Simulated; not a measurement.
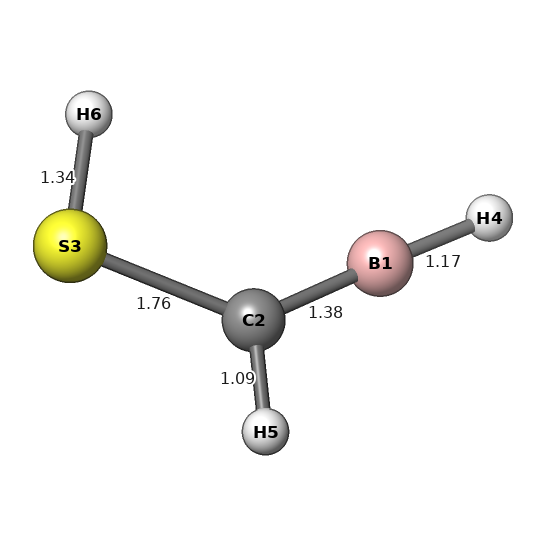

The numbers beside the sticks are distances in Å. Sticks don't show bond order. The geometry was computed by an optimisation with PBE0-D4/def2-TZVP. No frequency run is at hand to confirm it as a minimum.

### Which of the marked bonds are single, double, triple or aromatic?

B1–C2 double; B1–H4 single; C2–S3 single; C2–H5 single; S3–H6 single.

### Give the structure as SMILES.

B=CS

A run of the PBE0-D4/def2-TZVP relaxation behind this (6 atoms in its input) took 17 s (wall time) on 2 threads of Arm Neoverse V1. The host was shared, so the time is rough. The program was a development build.
